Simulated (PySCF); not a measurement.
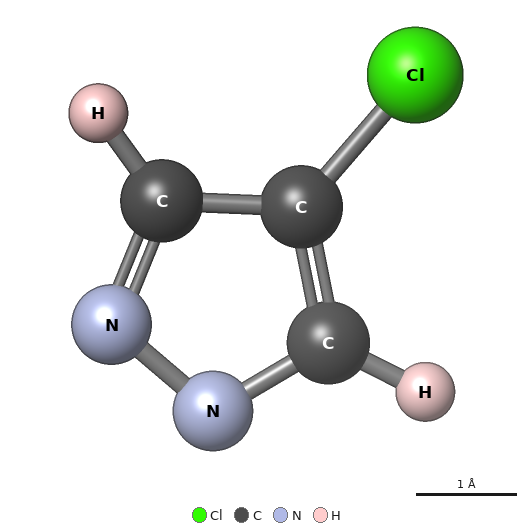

Depth is shown by fading: the farther an atom, the more it takes the colour of the background. The species has charge −1 and is a spin singlet. The geometry was computed by an optimisation with PBE0-D3(BJ)/def2-SVP. No frequency run is at hand to confirm it as a minimum. Masses are those of the most abundant isotopes; constants are for the rigid equilibrium geometry.

> What kind of rotor is it, and what are its rotational constants in MHz?

An asymmetric top (C2v): A = 9855, B = 2033, C = 1685 MHz. Ray's parameter κ is −0.91, close to the prolate limit.

The PBE0-D3(BJ)/def2-SVP geometry optimisation behind this (8 atoms in its input) took 15 s of wall time on one thread (processor not recorded).
